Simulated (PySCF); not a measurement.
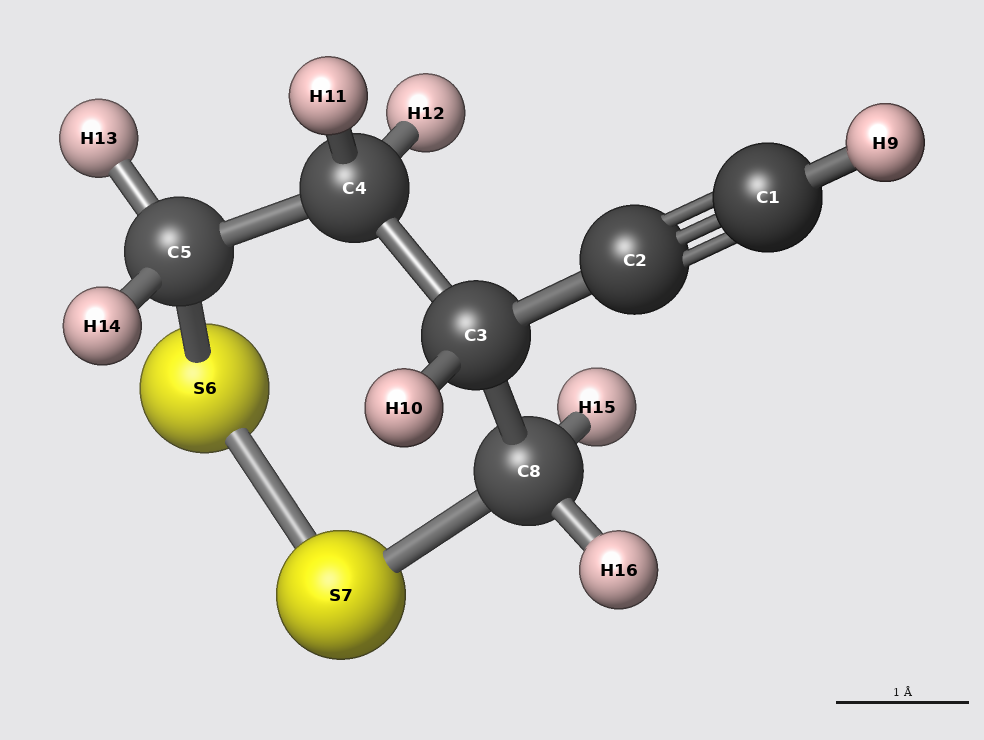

Numbered structure. Computed geometry: PBE0-D3(BJ)/def2-SVP optimisation. No frequency run is at hand to confirm it as a minimum.

**Describe the coordination of atom 5.**

C5 has 4 neighbours (C4 at 1.52, S6 at 1.82, H13 at 1.10, H14 at 1.10 Å); the arrangement is tetrahedral.

**What is the geometry at C2?**

C2 has 2 neighbours (C1 at 1.21, C3 at 1.46 Å); the arrangement is linear.

**Describe the coordination of atom 1.**

C1 has 2 neighbours (C2 at 1.21, H9 at 1.07 Å); the arrangement is linear.

**What is the geometry at C3?**

C3 has 4 neighbours (C2 at 1.46, C4 at 1.54, C8 at 1.54, H10 at 1.11 Å); the arrangement is tetrahedral.

**Which bond is the longest?**

S6–S7, 2.072 Å.

**What is the dihedral angle C8–C3–C4–C5?**

60° in size, that is gauche.

The PBE0-D3(BJ)/def2-SVP geometry optimisation behind this (16 atoms in its input) took 1.8 min of wall time on one thread (processor not recorded).
